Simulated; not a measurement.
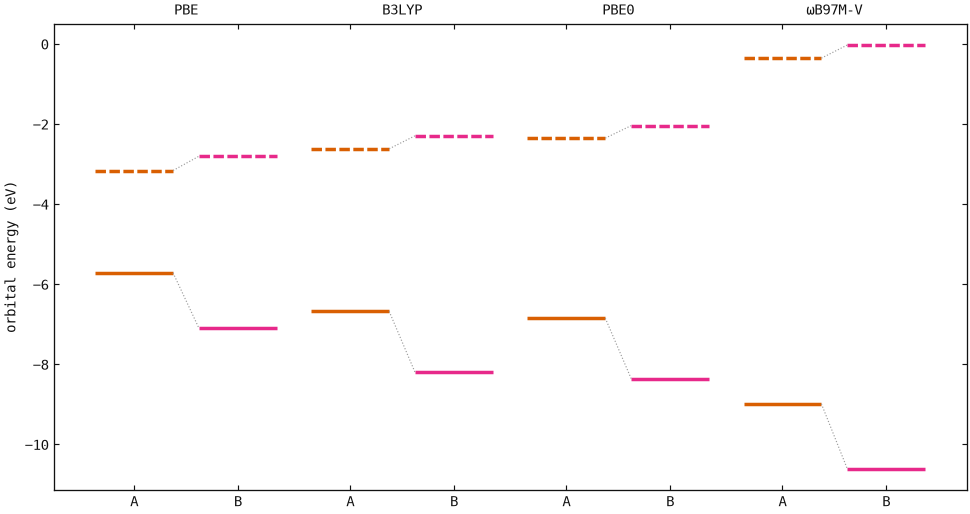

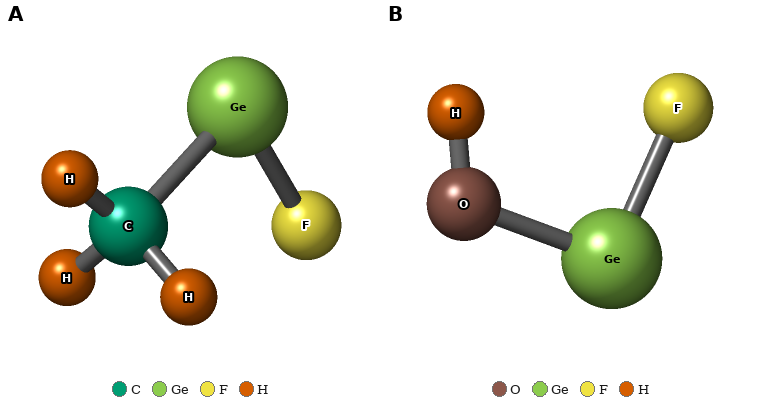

One change: A, CH₃FGe (SMILES [CH3][Ge][F]), becomes B, GeHOF (SMILES [OH][Ge][F]). CH₃ on Ge is replaced by OH. HOMO (solid) and LUMO (dashed) computed in def2-TZVPP at PBE0-D4/def2-TZVP geometries, both minima by their frequencies, gas phase.

What does the change do to HOMO and LUMO?

PBE: the HOMO falls by 1.39 eV, the LUMO rises by 0.36 eV, and the separation goes from 2.56 to 4.30 eV. B3LYP: the HOMO falls by 1.53 eV, the LUMO rises by 0.33 eV, and the separation goes from 4.06 to 5.91 eV. PBE0: the HOMO falls by 1.51 eV, the LUMO rises by 0.31 eV, and the separation goes from 4.50 to 6.32 eV. ωB97M-V: the HOMO falls by 1.62 eV, the LUMO rises by 0.33 eV, and the separation goes from 8.63 to 10.58 eV.

Do the functionals agree on the effect?

They agree on the direction for both levels; the HOMO shift lies between −1.62 and −1.39 eV and the LUMO shift between 0.31 and 0.36 eV, while the separations themselves differ by up to 6.3 eV between functionals.
